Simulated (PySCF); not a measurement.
Run report: C₆H₄, NMR shielding calculation

C₆H₄, SMILES C#CC=C=C=C, computed with GIAO PBE0/pcSseg-1 NMR shielding, non-relativistic, gas phase (PySCF 2.14.0).

The geometry comes from this level: GFN2-xTB. Figures and captions count atoms from 1; the log counts them from 0 in places.

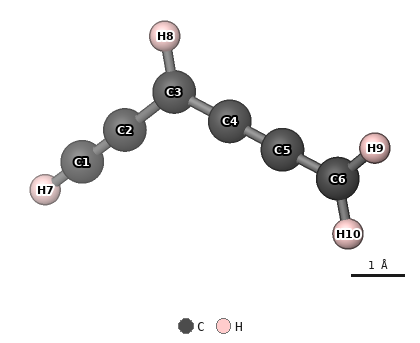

The input geometry (ball-and-stick view, seen at a tilt; atoms are numbered from 1 in the order of the input). Bond lengths as drawn: C–C 1.20 to 1.40 Å and C–H 1.05 to 1.08 Å.

Input file:
```
{"job": {"xc": "PBE0", "basis": "pcSseg-1", "kind": "nmr", "pop": false}, "charge": 0, "multiplicity": 1}
C      2.838888    -0.844140    -0.923860
C      1.938117    -0.674818    -0.145351
C      0.895925    -0.485837     0.776846
C     -0.281774     0.005942     0.434085
C     -1.397918     0.472094     0.100859
C     -2.567732     0.957421    -0.233296
H      3.623578    -0.990468    -1.604199
H      1.098815    -0.766421     1.804672
H     -3.351629     1.088841     0.495324
H     -2.787386     1.242041    -1.249679
```

The first line tells a small driver script what to run in PySCF; the rest is the geometry in Å.

Machine: 1 CPU thread, shared host.

Launched with:
```bash
OMP_NUM_THREADS=1 python <driver script> task.json out
```

What the program printed:
```
coarse grid: 9000 points
cycle   1  E = -230.4884617695  dE =  9.785e-01  |g| = 3.319e-01  |ddm| = 3.471e+00
cycle   2  E = -230.4964415735  dE = -7.980e-03  |g| = 2.928e-01  |ddm| = 9.340e-01
cycle   3  E = -230.5173173113  dE = -2.088e-02  |g| = 8.667e-02  |ddm| = 4.213e-01
cycle   4  E = -230.5188814668  dE = -1.564e-03  |g| = 3.943e-02  |ddm| = 9.053e-02
cycle   5  E = -230.5192516467  dE = -3.702e-04  |g| = 1.561e-02  |ddm| = 3.784e-02
cycle   6  E = -230.5193103254  dE = -5.868e-05  |g| = 3.304e-03  |ddm| = 1.337e-02
cycle   7  E = -230.5193132679  dE = -2.943e-06  |g| = 9.552e-04  |ddm| = 4.184e-03
final grid: 88736 points
cycle   8  E = -230.5579619523  dE = -2.025e-05  |g| = 4.663e-03  |ddm| = 6.875e-02
cycle   9  E = -230.5579629669  dE = -1.015e-06  |g| = 4.369e-03  |ddm| = 9.974e-03
cycle  10  E = -230.5579675438  dE = -4.577e-06  |g| = 1.196e-03  |ddm| = 4.297e-03
cycle  11  E = -230.5579679081  dE = -3.643e-07  |g| = 1.535e-04  |ddm| = 1.149e-03
cycle  12  E = -230.5579679080  dE =  1.216e-10  |g| = 1.498e-04  |ddm| = 2.056e-04
cycle  13  E = -230.5579679141  dE = -6.123e-09  |g| = 1.173e-05  |ddm| = 1.193e-04
cycle  14  E = -230.5579679141  dE = -1.415e-11  |g| = 8.869e-06  |ddm| = 2.085e-05
```

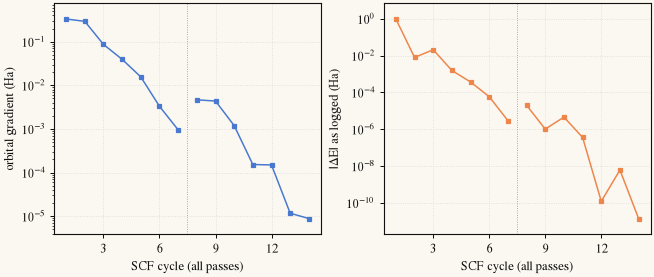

Convergence of the self-consistent field: orbital gradient and size of the energy change against the SCF cycle. The dotted line marks the change from a coarse to the final integration grid. The first 7 cycles use a coarse grid, the final grid takes over at cycle 8, and the field converges after 14 cycles in all.

```
converged SCF energy = -230.5579679141

GIAO shielding tensors (ppm)
atom      isotropic    diamagn.    paramagn.     s11        s22        s33       span
  0 C       92.609     258.163    -165.554     38.783     47.342    191.701    152.917
  1 C      101.588     257.075    -155.488     -0.482     10.847    294.398    294.879
  2 C       88.359     261.423    -173.063     26.684     73.863    164.530    137.846
  3 C       -5.419     253.753    -259.172    -38.776     -1.840     24.359     63.135
  4 C        7.181     256.663    -249.482    -30.302     15.908     35.936     66.238
  5 C       81.459     265.358    -183.898     11.998     60.268    172.112    160.114
  6 H       28.649      34.008      -5.359     25.123     25.327     35.497     10.373
  7 H       25.795      27.944      -2.149     22.094     26.737     28.553      6.459
  8 H       26.000      28.897      -2.898     24.454     25.097     28.447      3.993
  9 H       26.000      31.275      -5.275     24.430     25.176     28.394      3.963
```

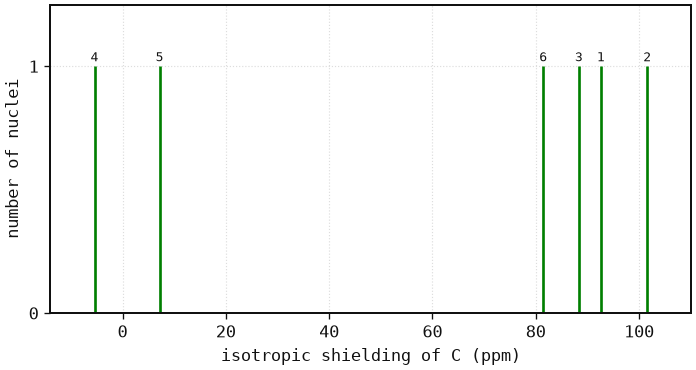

Isotropic shieldings of the carbon nuclei in this fixed geometry, labelled by atom number; shielding grows to the right, so chemical shift grows to the left. The least shielded is C4 (−5.4 ppm), the most shielded C2 (101.6 ppm).

Summary:

```tsv
quantity	value
outcome	converged
total energy	−230.557968 hartree
HOMO	−6.78 eV
LUMO	−2.21 eV
dipole moment	0.56 D
isotropic shielding, C	−5.4 to 101.6 ppm
isotropic shielding, H	25.8 to 28.6 ppm
wall time	6.7 s
peak memory	0.57 GiB
```

Hardware used: one thread of Arm Neoverse V1. The machine was shared with other jobs.
